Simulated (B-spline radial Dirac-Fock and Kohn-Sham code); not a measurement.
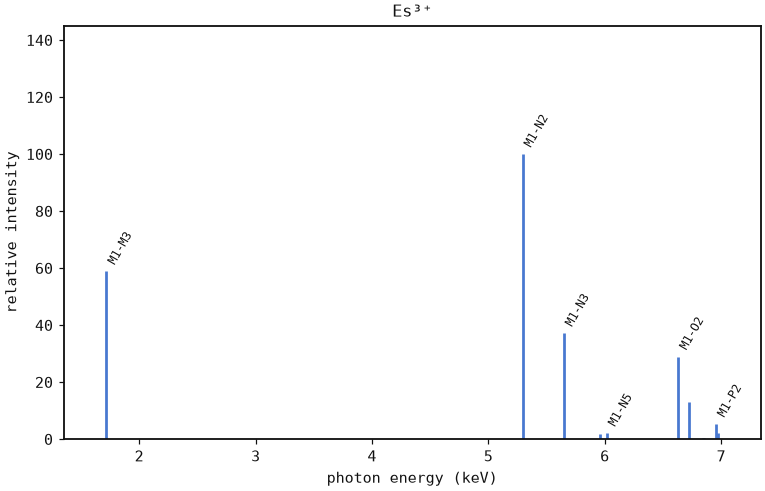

X-ray emission lines that fill an M1 (3s) hole, as sticks. Multiplet splitting by the open shell is left out. It refers to the ion Es³⁺ ([Rn] 5f10). Method: independent-particle rates on relativistic LDA orbitals of the hole state (multipoles to L = 3), energies from Dirac–Fock ΔSCF (computed with a B-spline radial atomic code). Widths ruled by Coster–Kronig decay come out up to twice the measured ones in this model.

The strongest line is M1-N2 at 5.2952 keV with 39.9 % of the photons, then M1-M3 at 1.7193 keV (23 %), M1-N3 at 5.6487 keV (15 %), M1-O2 at 6.6315 keV (12 %), M1-O3 at 6.7207 keV (5.2 %). The hole has a width of 20.0 eV and a fluorescence yield of 0.00917.
